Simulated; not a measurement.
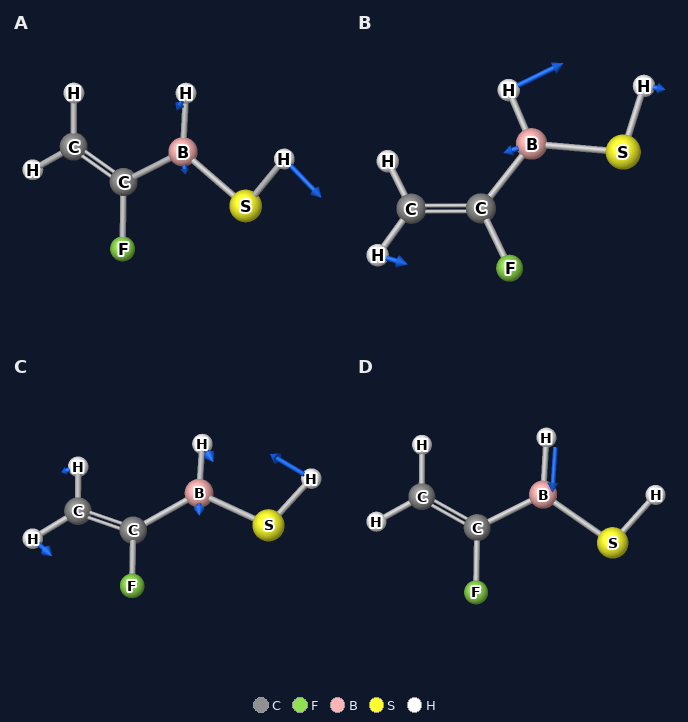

4 normal modes of one molecule or complex, as arrows. Harmonic vibrations computed with RKS PBE0-D4/def2-TZVP at a stationary point of the same level.

> Match the panels to the wavenumbers 730 cm⁻¹, 897 cm⁻¹, 1118 cm⁻¹, 2668 cm⁻¹.

A: 897 cm⁻¹
B: 1118 cm⁻¹
C: 730 cm⁻¹
D: 2668 cm⁻¹, B–H stretching

Cost: the PBE0-D4/def2-TZVP vibrational analysis behind this (9 atoms in its input) needed 2.9 min (wall time) on 2 threads of Arm Neoverse V1. The host was shared with other jobs. The program was a development build.
